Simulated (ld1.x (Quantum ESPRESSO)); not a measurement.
# Potentials for Au that differ in a few settings

Aim: generate and test one potential in full, then change a few of its settings and see what happens to hardness, ghosts and transferability.

Method: ld1.x (Quantum ESPRESSO) 7.5, LDA (PZ), scalar-relativistic.

5 further runs of the same task are left out: 3 that didn't finish, 2 set aside as unsound or not needed.

**1. The atom and the settings**

Typed settings, in words:

```json
{
 "element": "gold (Au, Z = 79)",
 "type": "ultrasoft",
 "frozen core": "[Kr] 4d10 4f14 5s2",
 "valence charge": "17",
 "reference configuration": "5p6 5d10 6s0 6p1",
 "partial waves": "6s (bound, empty): rcut 1.80, rcutus 2.45 bohr; 6s channel at 0.25 Ry: rcut 1.80, rcutus 2.45 bohr; 5p (bound): rcut 1.45, rcutus 1.85 bohr; 6p (bound): rcut 1.45, rcutus 1.85 bohr; 5d (bound): rcut 1.60, rcutus 1.95 bohr; 5d channel at -0.15 Ry: rcut 1.60, rcutus 1.95 bohr",
 "local potential": "all-electron potential smoothed inside 1.55 bohr (lloc = -1)",
 "core correction": "a·sin(br)/r model core inside 1.25 bohr",
 "augmentation charge": "built from norm-conserving waves at rcut, not smoothed further"
}
```

An earlier all-electron run gives the scale for the radii.

All-electron outer shells of the reference configuration (LDA (PZ), scalar-relativistic, ld1.x):

```tsv
shell	level (eV)	outermost node (bohr)	outermost maximum (bohr)
5s	-110.92	0.48	0.84
4f	-83.71	–	0.37
5p	-62.22	0.52	0.96
5d	-9.19	0.56	1.21
6s	-7.65	1.11	2.27
6p	-2.01	1.32	3.34
```

**2. Generation of the first potential**

Au.in

```
 &input
   title='Au', zed=79., rel=1, dft='PZ', iswitch=3,
   config='[Xe] 4f14 5d10 6s0 6p1',
   nld=3, rlderiv=2.65, eminld=-7.0, emaxld=5.0, deld=0.02
 /
 &inputp
   pseudotype=3, tm=.true., lloc=-1, rcloc=1.55,
   nlcc=.true., rcore=1.25,
   file_pseudopw='Au.UPF', file_wfcaegen='ae.wfc', file_wfcncgen='nc.wfc', file_beta='beta', file_chi='chi', file_wfcusgen='us.wfc'
 /
6
6S  1  0   0.00   0.00  1.80  2.45  0.0
6S  1  0   0.00   0.25  1.80  2.45  0.0
5P  2  1   6.00   0.00  1.45  1.85  0.0
6P  3  1   1.00   0.00  1.45  1.85  0.0
5D  3  2  10.00   0.00  1.60  1.95  0.0
5D  3  2   0.00  -0.15  1.60  1.95  0.0
 &test
   configts(1)='5p6 5d10 6s0 6p1'
 /
```

Command:

```sh
ld1.x < Au.in > Au.out
```

What the program wrote to Au.out (without the banner and most projector matrices):

```text
     Program LD1 v.7.5
     --------------------------- All-electron run ----------------------------

     Au
     scalar relativistic calculation

     atomic number is 79.00
     dft =PZ   lsd =0 sic =0 latt =0  beta=0.20 tr2=1.0E-14
     Exchange-correlation= PZ
                           (   1   1   0   0   0   0   0)
     mesh =1279 r(mesh) = 100.03820 a.u. xmin = -7.00 dx = 0.01250
     1 Ry =  13.60569312 eV, c = 137.03599908

     n l     nl                  e(Ry)          e(Ha)          e(eV)
     1 0     1S 1( 2.00)     -5933.2368     -2966.6184    -80725.7990
     2 0     2S 1( 2.00)     -1047.0710      -523.5355    -14246.1269
     2 1     2P 1( 6.00)      -905.4672      -452.7336    -12319.5094
     3 0     3S 1( 2.00)      -247.2302      -123.6151     -3363.7386
     3 1     3P 1( 6.00)      -206.1693      -103.0846     -2805.0758
     4 0     4S 1( 2.00)       -53.7354       -26.8677      -731.1076
     4 1     4P 1( 6.00)       -40.2689       -20.1345      -547.8865
     3 2     3D 1(10.00)      -162.2629       -81.1315     -2207.6998
     5 0     5S 1( 2.00)        -8.1527        -4.0763      -110.9228
     5 1     5P 1( 6.00)        -4.5734        -2.2867       -62.2238
     4 2     4D 1(10.00)       -24.1074       -12.0537      -327.9973
     4 3     4F 1(14.00)        -6.1528        -3.0764       -83.7133
     5 2     5D 1(10.00)        -0.6752        -0.3376        -9.1865
     6 0     6S 1( 0.00)        -0.5624        -0.2812        -7.6522
     6 1     6P 1( 1.00)        -0.1480        -0.0740        -2.0142

     final scf error:  4.4E-15 reached in  38 iterations

     Etot =  -38002.343813 Ry,  -19001.171907 Ha, -517048.227877 eV

     Ekin =   42520.325179 Ry,   21260.162590 Ha,  578518.495880 eV
     Encl =  -94577.538822 Ry,  -47288.769411 Ha,-1286792.969534 eV
     Eh   =   14758.313408 Ry,    7379.156704 Ha,  200797.083243 eV
     Exc  =    -703.443579 Ry,    -351.721790 Ha,   -9570.837467 eV

     normalization and overlap integrals

     s(1S/1S) =  1.000000  <r> =   0.0169  <r2> =    0.0004  r(max) =   0.0104
     s(2S/2S) =  1.000000  <r> =   0.0712  <r2> =    0.0060  r(max) =   0.0604
     s(2P/2P) =  1.000000  <r> =   0.0643  <r2> =    0.0050  r(max) =   0.0501
     s(3S/3S) =  1.000000  <r> =   0.1840  <r2> =    0.0387  r(max) =   0.1704
     s(3P/3P) =  1.000000  <r> =   0.1852  <r2> =    0.0398  r(max) =   0.1683
     s(4S/4S) =  1.000000  <r> =   0.4073  <r2> =    0.1872  r(max) =   0.3841
     s(4P/4P) =  1.000000  <r> =   0.4339  <r2> =    0.2140  r(max) =   0.4038
     s(3D/3D) =  1.000000  <r> =   0.1677  <r2> =    0.0329  r(max) =   0.1378
     s(5S/5S) =  1.000000  <r> =   0.9259  <r2> =    0.9625  r(max) =   0.8441
     s(5P/5P) =  1.000000  <r> =   1.0720  <r2> =    1.3017  r(max) =   0.9565
     s(4D/4D) =  1.000000  <r> =   0.4586  <r2> =    0.2431  r(max) =   0.4088
     s(4F/4F) =  1.000000  <r> =   0.4987  <r2> =    0.3016  r(max) =   0.3746
     s(5D/5D) =  1.000000  <r> =   1.5973  <r2> =    3.0718  r(max) =   1.2129
     s(6S/6S) =  1.000000  <r> =   2.7579  <r2> =    8.7331  r(max) =   2.2661
     s(6P/6P) =  1.000000  <r> =   4.3956  <r2> =   22.9155  r(max) =   3.3386

     ------------------------ End of All-electron run ------------------------

     --------------------- Generating US pseudopotential ---------------------

      Generating local potential from pseudized AE potential:
      Matching radius rcloc =   1.5500

      Local pseudo, rcloc= 1.538 Estimated cut-off energy=    10.71 Ry

      Computing core charge for nlcc:

       r > 1.26 : true rho core
       r < 1.26 : rho core = a sin(br)/r    a=   3.82  b=   2.17

      Integrated core pseudo-charge :   2.74

      Wfc   6S  rcut= 1.787  Using Troullier-Martins method
      Wfc-us  6S rcutus= 2.473  Estimated cut-off energy=     7.49 Ry

      Wfc   6S  rcut= 1.787  Using Troullier-Martins method
      Wfc-us  6S rcutus= 2.473  Estimated cut-off energy=     9.00 Ry

      Wfc   5P  rcut= 1.463  Using Troullier-Martins method
      Wfc-us  5P rcutus= 1.832  Estimated cut-off energy=    25.97 Ry

      Wfc   6P  rcut= 1.463  Using Troullier-Martins method
      Wfc-us  6P rcutus= 1.832  Estimated cut-off energy=    48.28 Ry

      Wfc   5D  rcut= 1.617  Using Troullier-Martins method
      Wfc-us  5D rcutus= 1.926  Estimated cut-off energy=    31.42 Ry

      Wfc   5D  rcut= 1.617  Using Troullier-Martins method
      Wfc-us  5D rcutus= 1.926  Estimated cut-off energy=    34.33 Ry

     ------------------- End of pseudopotential generation -------------------

     [... the all-electron block is printed once more ...]


     Computing logarithmic derivative in   2.64937
     Computing logarithmic derivative in   2.64937
     Computing the partial wave expansion
     R is outside the sphere for l=    0 j= 0.00
     R is outside the sphere for l=    0 j= 0.00
     R is outside the sphere for l=    1 j= 0.00
     R is outside the sphere for l=    1 j= 0.00
     R is outside the sphere for l=    2 j= 0.00
     R is outside the sphere for l=    2 j= 0.00

     ---------------------- Testing the pseudopotential ----------------------

     Au
     scalar relativistic calculation

     atomic number is 79.00   valence charge is 17.00
     dft =PZ   lsd =0 sic =0 latt =0  beta=0.20 tr2=1.0E-14
     mesh =1279 r(mesh) = 100.03820 xmin = -7.00 dx = 0.01250

     n l     nl             e AE (Ry)        e PS (Ry)    De AE-PS (Ry)
     2 1     5P   1( 6.00)       -4.57337       -4.62538        0.05202  !
     3 2     5D   1(10.00)       -0.67520       -0.72309        0.04789  !
     1 0     6S   1( 0.00)       -0.56243       -0.60029        0.03786  !
     3 1     6P   1( 1.00)       -0.14804       -0.13109       -0.01695  !

     eps = 8.6E-15  iter = 20

     Etot =  -38002.343813 Ry,  -19001.171907 Ha, -517048.227877 eV
     Etotps =  -207.952495 Ry,    -103.976248 Ha,   -2829.337834 eV

     Ekin =      58.630936 Ry,      29.315468 Ha,     797.714517 eV
     Encl =    -441.492968 Ry,    -220.746484 Ha,   -6006.817845 eV
     Ehrt =     175.014539 Ry,      87.507270 Ha,    2381.194111 eV
     Ecxc =     -26.302941 Ry,     -13.151471 Ha,    -357.869745 eV
     (Ecc =      -2.909206 Ry,      -1.454603 Ha,     -39.581759 eV)
     Epseu=      26.197940 Ry,      13.098970 Ha,     356.441128 eV

     ---------------------- End of pseudopotential test ----------------------
```

Wall time 3.2 s (1 thread, shared host). This counts the later configuration tests of the new file too.

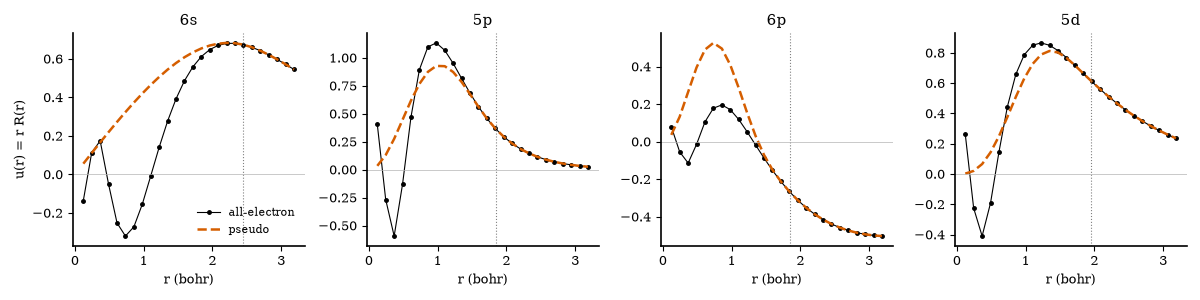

All-electron and pseudo partial waves (6s, 5p, 6p, 5d), with the matching radii dotted. The curves join 26 sampled radii, too few to resolve the innermost nodes.

(Part 1 of 3 ends here.)
